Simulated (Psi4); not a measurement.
**Excited-state calculation of SiF₅ (charge −1)**

System: SiF₅, charge −1.
Method: TDDFT (B3LYP)/def2-TZVPD, RKS (Psi4 1.11).

The geometry comes from this level: PBE0-D4/def2-TZVPD.

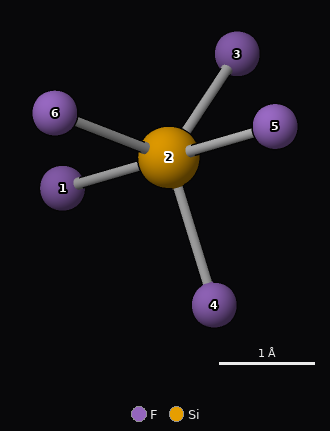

**Figure 1.** The structure as given in the input (ball-and-stick view, seen at a tilt; atoms are numbered from 1 in the order of the input).

## Key numbers

- outcome: converged
- total energy: −789.426487 hartree
- basis functions: 243
- HOMO: −4.49 eV
- LUMO: 3.86 eV
- lowest excitation: 7.44 eV
- hardware: 1 thread of Intel Xeon @ 2.50GHz (Skylake/Cascade Lake), 189 GiB of memory available, shared host
- wall time: 42 s
- peak memory: 0.5 GiB

## Notes

These settings are looser than, or depart from, a standard set-up, so the numbers are not reference values for this system.

## The input (f5si.py)
```python
import psi4

psi4.set_memory(1600000000)
psi4.set_num_threads(1)
psi4.set_output_file('f5si.out', False)

m = psi4.geometry("""
-1 1
F     -1.35474466    -2.09003709     1.93413469
Si     0.00000000     0.00000000     0.00000000
F     -2.77166131     1.10265519    -0.74908744
F      1.23115657    -2.30244231    -1.62554241
F      1.35398877     2.08965915    -1.93507955
F      1.54107165     1.20016506     2.37538574
units bohr
symmetry c1
""")

psi4.set_options({
    'basis': 'def2-TZVPD',
    'reference': 'rks',
    'puream': True,
    'scf_type': 'df',
    'dft_radial_points': 15,
    'dft_spherical_points': 26,
    'save_jk': True,
})

from psi4.driver.procrouting.response.scf_response import tdscf_excitations
energy_value, wavefunction = psi4.energy("b3lyp", return_wfn=True)
states = tdscf_excitations(wavefunction, states=4, tda=False)
for k, s in enumerate(states, 1):
    print(f"root {k}: {s['EXCITATION ENERGY'] * 27.211386:.4f} eV  f = {s['OSCILLATOR STRENGTH (LEN)']:.4f}  {s['SYMMETRY']}")
print('E =', round(energy_value, 9))
```

Launch command:
```bash
python f5si.py
```

## Log
```
Psi4 1.11 release

   => Loading Basis Set <=

    Name: DEF2-TZVPD
    Role: ORBITAL
    Keyword: BASIS

         ---------------------------------------------------------
                                   SCF
                              RKS Reference
                        1 Threads,   1525 MiB Core
         ---------------------------------------------------------

  ==> Geometry <==

    Molecular point group: c1
    Full point group: C1

    Geometry (in Bohr), charge = -1, multiplicity = 1:

       Center              X                  Y                   Z               Mass
    ------------   -----------------  -----------------  -----------------  -----------------
         F           -1.354715463049    -2.090037090000     1.934163885406    18.998403162730
         SI           0.000029196951     0.000000000000     0.000029195406    27.976926534650
         F           -2.771632113049     1.102655190000    -0.749058244594    18.998403162730
         F            1.231185766951    -2.302442310000    -1.625513214594    18.998403162730
         F            1.354017966951     2.089659150000    -1.935050354594    18.998403162730
         F            1.541100846951     1.200165060000     2.375414935406    18.998403162730

  Running in c1 symmetry.

  Rotational constants: A =      0.11167  B =      0.09300  C =      0.09297 [cm^-1]
  Rotational constants: A =   3347.67523  B =   2788.00934  C =   2787.25708 [MHz]
  Nuclear repulsion =  371.609766916159685

  Charge       = -1
  Multiplicity = 1
  Electrons    = 60
  Nalpha       = 30
  Nbeta        = 30

  ==> Algorithm <==

  SCF Algorithm Type is DF.
  DIIS enabled.
  MOM disabled.
  Fractional occupation disabled.
  Guess Type is SAD.
  Energy threshold   = 1.00e-06
  Density threshold  = 1.00e-06
  Integral threshold = 1.00e-12

  ==> Primary Basis <==

  Basis Set: DEF2-TZVPD
    Blend: DEF2-TZVPD
    Number of shells: 85
    Number of basis functions: 243
    Number of Cartesian functions: 279
    Spherical Harmonics?: true
    Max angular momentum: 3

  ==> DFT Potential <==

   => LibXC <=

    Version 7.1.2

   => Composite Functional: B3LYP <=

    B3LYP Hyb-GGA Exchange-Correlation Functional

    Deriv               =              1
    GGA                 =           TRUE
    Meta                =          FALSE

    Exchange Hybrid     =           TRUE
    MP2 Hybrid          =          FALSE

   => Exchange Functionals <=

    0.0800   Slater exchange
    0.7200         Becke 88

   => Exact (HF) Exchange <=

    0.2000               HF

   => Correlation Functionals <=

    0.1900   Vosko, Wilk & Nusair (VWN5_RPA)
    0.8100   Lee, Yang & Parr

   => LibXC Density Thresholds  <==

    XC_HYB_GGA_XC_B3LYP:  1.00E-15

   => Molecular Quadrature <=

    Radial Scheme          =       TREUTLER
    Pruning Scheme         =           NONE
    Nuclear Scheme         =       TREUTLER

    Blocking Scheme        =         OCTREE
    BS radius alpha        =              1
    Pruning alpha          =              1
    Radial Points          =             15
    Spherical Points       =             26
    Total Points           =           2292
    Total Blocks           =             31
    Max Points             =            194
    Max Functions          =            236
    Weights Tolerance      =       1.00E-15

   => Loading Basis Set <=

    Name: (DEF2-TZVPD AUX)
    Role: JKFIT
    Keyword: DF_BASIS_SCF

  ==> Integral Setup <==

  DFHelper Memory: AOs need 0.232 GiB; user supplied 1.104 GiB.
  SCF_SUBTYPE=INCORE selected. In-core MEM_DF algorithm will be used.
  Using in-core AOs.

  ==> MemDFJK: Density-Fitted J/K Matrices <==

    J tasked:                   Yes
    K tasked:                   Yes
    wK tasked:                   No
    Memory [MiB]:              1129
    Algorithm:                 Core
    Schwarz Cutoff:           1E-12
    Mask sparsity (%):       3.6275
    Fitting Condition:        1E-10

   => Auxiliary Basis Set <=

  Basis Set: (DEF2-TZVPD AUX)
    Blend: DEF2-UNIVERSAL-JKFIT
    Number of shells: 163
    Number of basis functions: 513
    Number of Cartesian functions: 620
    Spherical Harmonics?: true
    Max angular momentum: 4

  Cached 100.0% of DFT collocation blocks in 0.014 [GiB].

  Minimum eigenvalue in the overlap matrix is 2.7450604332E-04.
  Reciprocal condition number of the overlap matrix is 2.8885062218E-05.
    Using symmetric orthogonalization.

  ==> Pre-Iterations <==

  SCF Guess: Superposition of Atomic Densities via on-the-fly atomic UHF (no occupation information).

   -------------------------
    Irrep   Nso     Nmo
   -------------------------
     A        243     243
   -------------------------
    Total     243     243
   -------------------------

  ==> Iterations <==

                           Total Energy        Delta E     RMS |[F,P]|

   @DF-RKS iter SAD:  -788.48837261658514   -7.88488e+02   0.00000e+00
   @DF-RKS iter   1:  -789.13991523143193   -6.51543e-01   4.11915e-03 ADIIS/DIIS
   @DF-RKS iter   2:  -788.77629471717341    3.63621e-01   6.26126e-03 ADIIS/DIIS
   @DF-RKS iter   3:  -789.42479094285522   -6.48496e-01   3.39287e-04 ADIIS/DIIS
   @DF-RKS iter   4:  -789.42603043632857   -1.23949e-03   1.66796e-04 ADIIS/DIIS
   @DF-RKS iter   5:  -789.42643290981266   -4.02473e-04   5.74027e-05 DIIS
   @DF-RKS iter   6:  -789.42648549125352   -5.25814e-05   7.41627e-06 DIIS
   @DF-RKS iter   7:  -789.42648635194303   -8.60690e-07   3.43528e-06 DIIS
   @DF-RKS iter   8:  -789.42648653058245   -1.78639e-07   9.76474e-07 DIIS
  Energy and wave function converged.

  ==> Post-Iterations <==

   Electrons on quadrature grid:
      Ntotal   =   60.1368079052 ; deviation = 1.368e-01

   WARNING: large deviation in the electron count on grid detected. Check grid size!    Orbital Energies [Eh]
    ---------------------

    Doubly Occupied:

       1A    -66.040708     2A    -24.486158     3A    -24.485256
       4A    -24.460851     5A    -24.433543     6A    -24.433535
       7A     -5.175908     8A     -3.538366     9A     -3.538184
      10A     -3.535805    11A     -1.027623    12A     -0.995767
      13A     -0.993217    14A     -0.964205    15A     -0.947903
      16A     -0.401362    17A     -0.335476    18A     -0.322299
      19A     -0.321764    20A     -0.268337    21A     -0.267225
      22A     -0.263200    23A     -0.261776    24A     -0.256413
      25A     -0.226240    26A     -0.212531    27A     -0.190789
      28A     -0.187686    29A     -0.168240    30A     -0.164959

    Virtual:

      31A      0.141760    32A      0.185463    33A      0.185943
      34A      0.187430    35A      0.214888    36A      0.227974
      37A      0.229766    38A      0.262433    39A      0.262477
      40A      0.264512    41A      0.282371    42A      0.304418
      43A      0.305664    44A      0.309678    45A      0.315594
      46A      0.316123    47A      0.319958    48A      0.335356
      49A      0.352849    50A      0.373060    51A      0.373683
      52A      0.373867    53A      0.393294    54A      0.395972
      55A      0.403279    56A      0.440125    57A      0.493488
      58A      0.495397    59A      0.497517    60A      0.503306
      61A      0.506207    62A      0.530453    63A      0.574723
      64A      0.594579    65A      0.597025    66A      0.600342
      67A      0.681270    68A      0.689276    69A      0.694913
      70A      0.709629    71A      0.709649    72A      0.718820
      73A      0.737298    74A      0.737932    75A      0.775226
      76A      0.778109    77A      0.789224    78A      0.792519
      79A      0.799073    80A      0.818908    81A      0.821764
      82A      0.823612    83A      0.830579    84A      0.832896
      85A      0.843954    86A      0.890570    87A      0.893708
      88A      0.894928    89A      0.914328    90A      0.920018
      91A      0.930217    92A      0.930458    93A      1.028801
      94A      1.073408    95A      1.077149    96A      1.135294
      97A      1.145650    98A      1.181886    99A      1.185415
     100A      1.191924   101A      1.252897   102A      1.253465
     103A      1.259994   104A      1.260045   105A      1.272585
     106A      1.315660   107A      1.325267   108A      1.336759
     109A      1.341323   110A      1.390589   111A      1.473399
     112A      1.483034   113A      1.490500   114A      1.492838
     115A      1.500808   116A      1.571622   117A      1.599874
     118A      1.601330   119A      1.609297   120A      1.633801
     121A      1.645593   122A      1.698604   123A      1.730806
     124A      1.805640   125A      1.860340   126A      2.091905
     127A      2.112563   128A      2.131356   129A      2.431661
     130A      2.434591   131A      2.440769   132A      2.447197
     133A      2.447668   134A      2.461730   135A      2.476825
     136A      2.477356   137A      2.479386   138A      2.517157
     139A      2.586793   140A      2.591799   141A      2.593465
     142A      2.615154   143A      2.623965   144A      2.657791
     145A      2.791510   146A      2.940581   147A      2.956087
     148A      2.980415   149A      2.994325   150A      3.019628
     151A      3.022672   152A      3.051461   153A      3.063082
     154A      3.223307   155A      3.737863   156A      3.742492
     157A      3.746545   158A      3.768719   159A      3.771345
     160A      3.789067   161A      3.796736   162A      3.829051
     163A      3.842670   164A      3.867982   165A      3.954175
     166A      4.031035   167A      4.098227   168A      4.120045
     169A      4.376990   170A      4.453326   171A      4.455374
     172A      4.542207   173A      5.061567   174A      5.100696
     175A      6.478519   176A      6.530428   177A      6.599157
     178A      6.958216   179A      6.973411   180A      7.026391
     181A      7.045420   182A      7.053725   183A      7.055816
     184A      7.056964   185A      7.059431   186A      7.064322
     187A      7.070506   188A      7.072353   189A      7.075206
     190A      7.088481   191A      7.090283   192A      7.092647
     193A      7.105541   194A      7.116263   195A      7.125004
     196A      7.128014   197A      7.131154   198A      7.136492
     199A      7.155509   200A      7.178437   201A      7.183382
     202A      7.184193   203A      7.201562   204A      7.206946
     205A      7.275930   206A      7.287553   207A      7.291273
     208A      7.324925   209A      7.327171   210A      7.492113
     211A      7.572966   212A      7.701158   213A      8.640418
     214A      8.649859   215A      8.652524   216A      8.654756
     217A      8.655047   218A      8.674498   219A      8.675907
     220A      8.679850   221A      8.690694   222A      8.738449
     223A      8.748386   224A      8.748730   225A      8.771218
     226A      8.786132   227A      8.794230   228A      8.841091
     229A      9.065989   230A      9.067128   231A      9.082041
     232A      9.102430   233A      9.106599   234A      9.125485
     235A      9.151686   236A      9.160476   237A      9.500982
     238A     12.646628   239A     57.389609   240A     57.400473
     241A     57.422539   242A     57.588860   243A     57.976437

    Final Occupation by Irrep:
              A
    DOCC [    30 ]
    NA   [    30 ]
    NB   [    30 ]

  @DF-RKS Final Energy:  -789.42648653058245

   => Energetics <=

    Nuclear Repulsion Energy =            371.6097669161596855
    One-Electron Energy =               -1853.5280853899835165
    Two-Electron Energy =                 752.2253775081038611
    DFT Exchange-Correlation Energy =     -59.7335455648625100
    Empirical Dispersion Energy =           0.0000000000000000
    VV10 Nonlocal Energy =                  0.0000000000000000
    Total Energy =                       -789.4264865305824515

Computation Completed

Properties will be evaluated at   0.000000,   0.000000,   0.000000 [a0]

Properties computed using the SCF density matrix

 Multipole Moments:

 ------------------------------------------------------------------------------------
     Multipole            Electronic (a.u.)      Nuclear  (a.u.)        Total (a.u.)
 ------------------------------------------------------------------------------------

 L = 1.  Multiply by 2.5417464519 to convert [e a0] to [Debye]
 Dipole X            :         -0.0314068            0.0000218           -0.0313850
 Dipole Y            :         -0.0293501            0.0000000           -0.0293501
 Dipole Z            :         -0.0536991            0.0000218           -0.0536773
 Magnitude           :                                                    0.0687583

 ------------------------------------------------------------------------------------

	total time  =          7 seconds =       0.12 minutes

******************************************************************************************
**********                               WARNING                                **********
**********       The names of excited state variables changed between 1.5       **********
**********     and 1.6. For a quick solution, remove the symmetry specifier     **********
**********   from the variable name. For full details, see 'Notes on Psivars'   **********
**********                        in the documentation.                         **********
******************************************************************************************

         ---------------------------------------------------------
                         TDSCF excitation energies
         ---------------------------------------------------------

  ==> Options <==

     Residual threshold  : 1.0000e-04
     Initial guess       : denominators
     Reference           : RHF
     Solver type         : RPA (Hamiltonian)

  ==> Requested Excitations <==

      4 singlet states with A symmetry

  ==> Seeking the lowest 4 singlet states with A symmetry

                        Generalized Hamiltonian Solver

  ==> Options <==

    Max number of iterations        = 60
    Eigenvector tolerance           = 1.0000e-04
    Max number of expansion vectors = 800

  => Iterations <=
                              Max[D[value]]     Max[|R|]   # vectors
  HamiltonianSolver iter   1:   3.01308e-01  7.67916e-02     16
  HamiltonianSolver iter   2:   1.58547e-03  4.72721e-02     24
  HamiltonianSolver iter   3:   1.74844e-04  1.87035e-02     32
  HamiltonianSolver iter   4:   1.61120e-05  9.14526e-03     40
  HamiltonianSolver iter   5:   4.33961e-06  4.12977e-03     48
  HamiltonianSolver iter   6:   8.35386e-07  1.96086e-03     56
  HamiltonianSolver iter   7:   1.84559e-07  8.21407e-04     64
  HamiltonianSolver iter   8:   3.40705e-08  3.23440e-04     72
  HamiltonianSolver iter   9:   6.18632e-09  1.28043e-04     76
  HamiltonianSolver iter  10:   9.91178e-10  6.87307e-05     78      Converged

******************************************************************************************
**********                               WARNING                                **********
**********  Length-gauge rotatory strengths are **NOT** gauge-origin invariant  **********
******************************************************************************************

                                    Excitation Energy         Total Energy        Oscillator Strength             Rotatory Strength
     #   Sym: GS->ES (Trans)        au              eV              au          au (length)    au (velocity)    au (length)    au (velocity)
    ---- -------------------- --------------- --------------- --------------- --------------- --------------- --------------- ---------------
     1        A->A (1 A)       0.27345         7.44083        -789.15304       0.0006          0.0008         -0.0000         -0.0000
     2        A->A (1 A)       0.27673         7.53030        -789.14975       0.0000          0.0000          0.0000          0.0000
     3        A->A (1 A)       0.29658         8.07048        -789.12990       0.0343          0.0336          0.0000          0.0000
     4        A->A (1 A)       0.29965         8.15394        -789.12683       0.0429          0.0436         -0.0000         -0.0000

Contributing excitations and de-excitations
Only contributions with abs(coeff) > 1.00e-01 will be printed:

Excited State    1 (1 A):   0.27345 au   166.63 nm f = 0.0006
  Sums of squares: Xssq =  1.000063e+00; Yssq =  6.267480e-05; Xssq - Yssq =  1.000000e+00
     30a  ->  31a    -0.992133 (98.433%)

Excited State    2 (1 A):   0.27673 au   164.65 nm f = 0.0000
  Sums of squares: Xssq =  1.000061e+00; Yssq =  6.050674e-05; Xssq - Yssq =  1.000000e+00
     29a  ->  31a    -0.992085 (98.423%)

Excited State    3 (1 A):   0.29658 au   153.63 nm f = 0.0343
  Sums of squares: Xssq =  1.000123e+00; Yssq =  1.232238e-04; Xssq - Yssq =  1.000000e+00
     28a  ->  31a    -0.981825 (96.398%)
     29a  ->  34a    -0.164846 ( 2.717%)

Excited State    4 (1 A):   0.29965 au   152.05 nm f = 0.0429
  Sums of squares: Xssq =  1.000153e+00; Yssq =  1.530306e-04; Xssq - Yssq =  1.000000e+00
     27a  ->  31a     0.975113 (95.085%)
     30a  ->  34a     0.201317 ( 4.053%)

******************************************************************************************
**********                               WARNING                                **********
**********       The names of excited state variables changed between 1.5       **********
**********     and 1.6. For a quick solution, remove the symmetry specifier     **********
**********   from the variable name. For full details, see 'Notes on Psivars'   **********
**********                        in the documentation.                         **********
******************************************************************************************
```

## Standard output
```
root 1: 7.4408 eV  f = 0.0006  A
root 2: 7.5303 eV  f = 0.0000  A
root 3: 8.0705 eV  f = 0.0343  A
root 4: 8.1539 eV  f = 0.0429  A
E = -789.426486531
```

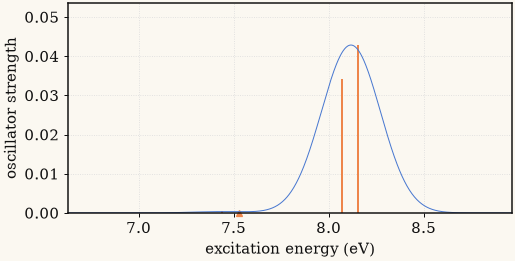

**Figure 2.** Computed excitations as sticks (degenerate states added up, dark ones marked on the axis), with a Gaussian envelope of 0.35 eV full width at half maximum, scaled to the tallest. Of the 4 states the lowest lies at 7.44 eV (f = 0.001); the strongest line is at 8.15 eV, or 152 nm (f = 0.043).

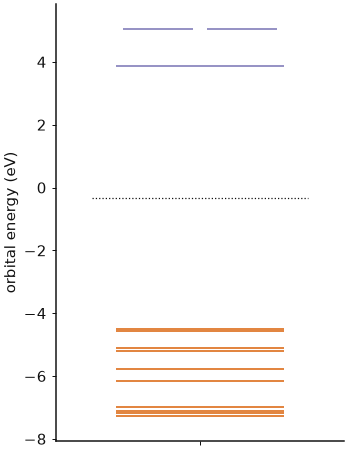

**Figure 3.** Orbital energies near the frontier; the dotted line parts filled from empty levels, and levels within 0.02 eV of each other stand side by side. Highest filled −4.49 eV, lowest empty 3.86 eV, 8.35 eV apart.
